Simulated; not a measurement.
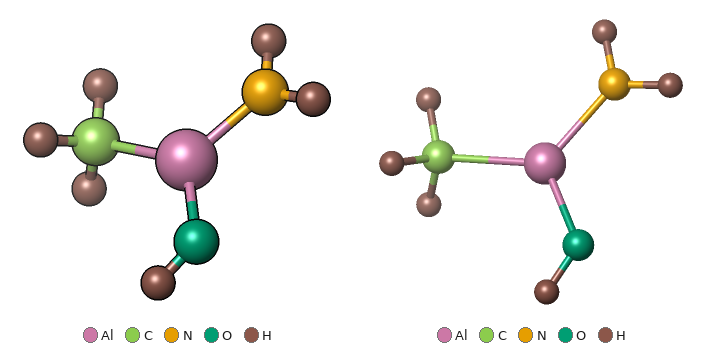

Two views of one molecule.

The geometry was computed by an optimisation with PBE0-D4/def2-TZVP.

Description:

Formula CH₆AlNO. This geometry has Cs symmetry. Coordination: 1 Al trigonal planar; 1 C tetrahedral; 1 N trigonal planar; 1 O bent.

Time and hardware: the PBE0-D4/def2-TZVP relaxation behind this (10 atoms in its input) took 59 s of wall time on 4 threads of Arm Neoverse N1. The host was shared with other jobs. The program was a development build.
